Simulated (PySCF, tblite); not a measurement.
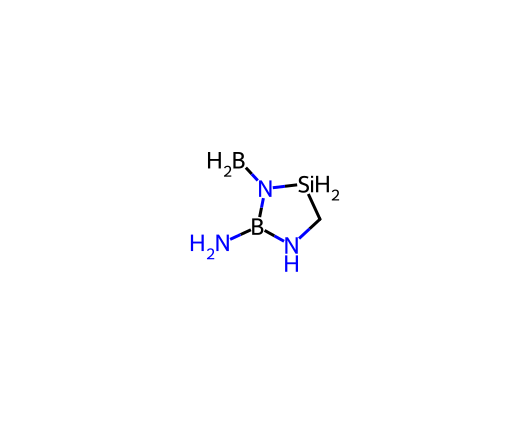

2D structure.

**Write the SMILES.**

BN1[SiH2]CNB1N

**Give the formula, hydrogens included.**

CH9B2N3Si.

**An optimisation with GFN2-xTB gave a structure of which point group?**

Cs.

The parts below concern this one geometry. Atoms keep their numbers from picture to picture. The geometry was computed by an optimisation with GFN2-xTB. A GFN2-xTB frequency run at this geometry shows a minimum.

### NMR shielding

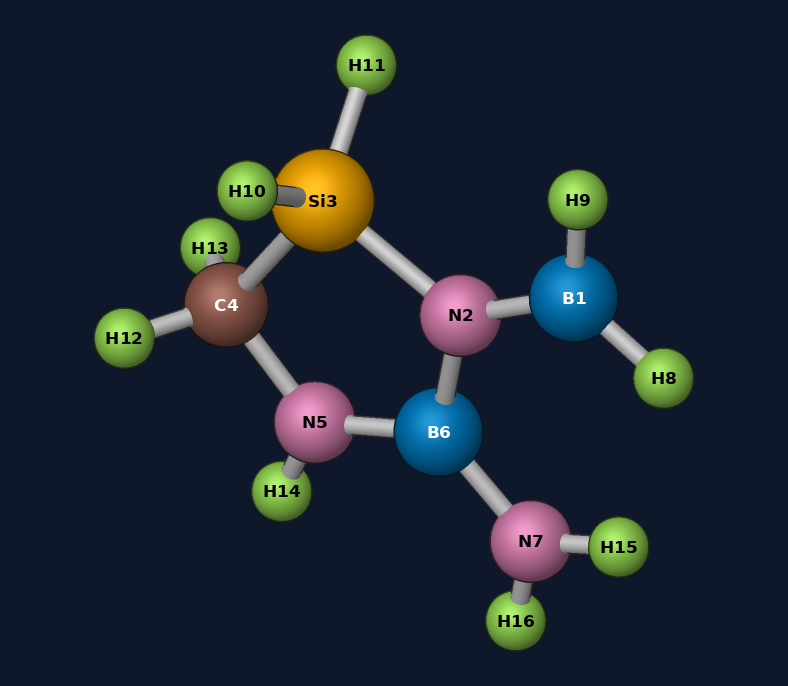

A GFN2-xTB frequency run at this geometry shows a minimum. Method: GIAO PBE0/pcSseg-1 NMR shielding, non-relativistic, gas phase (PySCF 2.14.0). Principal shieldings σ11 ≤ σ22 ≤ σ33, span Ω = σ33 − σ11, skew κ = 3(σiso − σ22)/Ω.

Give the shielding tensors of the C atoms.

```csv
atom,σ11,σ22,σ33,σiso,Ω,κ
C4,138.0,140.6,195.3,157.9,57.3,0.91
```

Shieldings and span in ppm.

### Electronic properties

A GFN2-xTB frequency run at this geometry shows a minimum. Level of theory: PBE0/pcSseg-1, gas phase (PySCF 2.14.0).

Predict the main results.

- dipole moment: 2.47 D
- HOMO energy (Kohn–Sham orbital): −6.54 eV
- LUMO energy (Kohn–Sham orbital): −0.17 eV
- HOMO–LUMO gap: 6.37 eV

### Charges

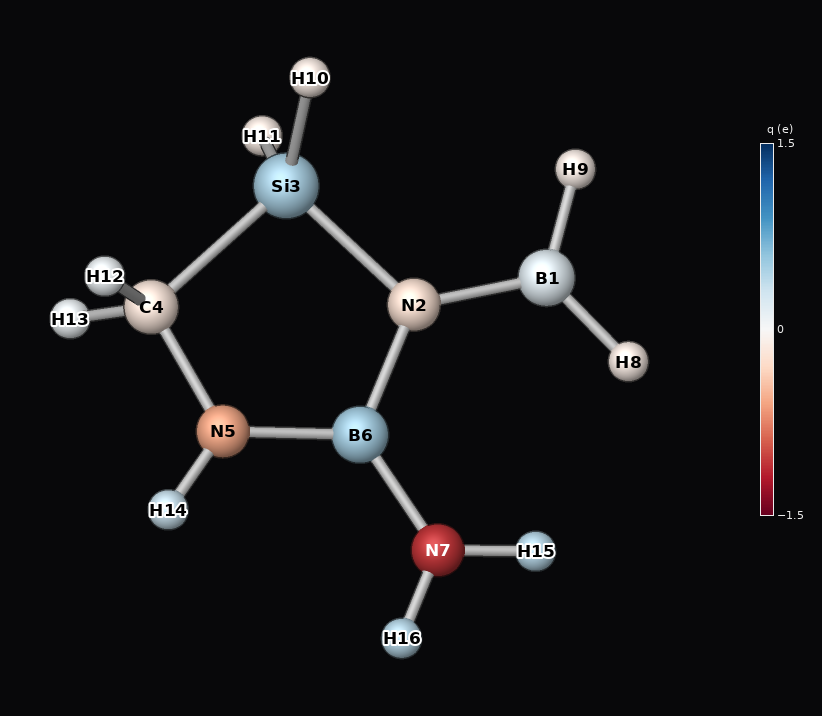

Atoms are coloured by their ESP-fitted charges. A GFN2-xTB frequency run at this geometry shows a minimum. Method: PBE0/pcSseg-1, gas phase (PySCF 2.14.0).

**Which atom carries the highest charge (most positive or least negative)?**

B6 (0.49 e).

**And the lowest?**

N7 (−1.08 e).

Give the ESP-fitted charges atom by atom.

```json
{"atom": "B1", "value (e)": "0.16"}
{"atom": "N2", "value (e)": "−0.21"}
{"atom": "Si3", "value (e)": "0.47"}
{"atom": "C4", "value (e)": "−0.16"}
{"atom": "N5", "value (e)": "−0.57"}
{"atom": "B6", "value (e)": "0.49"}
{"atom": "N7", "value (e)": "−1.08"}
{"atom": "H8", "value (e)": "−0.11"}
{"atom": "H9", "value (e)": "−0.10"}
{"atom": "H10", "value (e)": "−0.11"}
{"atom": "H11", "value (e)": "−0.11"}
{"atom": "H12", "value (e)": "0.08"}
{"atom": "H13", "value (e)": "0.08"}
{"atom": "H14", "value (e)": "0.34"}
{"atom": "H15", "value (e)": "0.42"}
{"atom": "H16", "value (e)": "0.42"}
```

The geometry is semi-empirical. Around B, Si such bond lengths and angles can be off by a tenth of an ångström or more and by several degrees, and values that hang on the shape move with them.

Wall-clock times with 16 atoms in the input: PBE0/pcSseg-1 NMR shielding in PySCF, 39 s, on one thread of Arm Neoverse N1. The hosts were shared, so the times are rough.
